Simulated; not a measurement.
# Neighbours in InGa₃As₄, shell by shell

InGa₃As₄, cubic, space group P4̄3m (No. 215), with a = 5.779 Å. This is the relaxed structure, by r²SCAN.

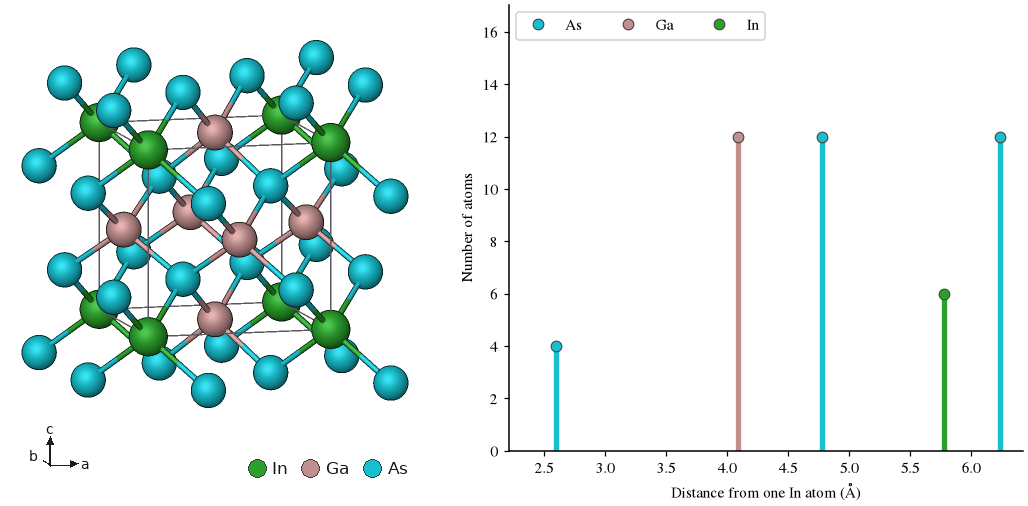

Counting outward from one In, the atoms come in shells: 4 As at 2.60 Å, 12 Ga at 4.09 Å, 12 As at 4.78 Å and 6 In at 5.78 Å. A pair distribution function has its peaks at these distances, each broadened by the atoms' motion. The nearest other In atoms lie 5.78 Å away, 2.22 times as far as the first shell.

| distance (Å) | element | atoms |
| --- | --- | --- |
| 2.598 | As | 4 |
| 4.087 | Ga | 12 |
| 4.776 | As | 12 |
| 5.779 | In | 6 |
| 6.235 | As | 12 |

This arrangement was built for the calculation; it isn't taken from a measured crystal.

Cost of the run (cell relaxation, r2SCAN, InGa3As4, 8 atoms, k-mesh 6×6×6, cutoff 500 eV): 50 s of wall time on 4 threads of Intel Xeon at 2.50GHz (Skylake/Cascade Lake), shared host.
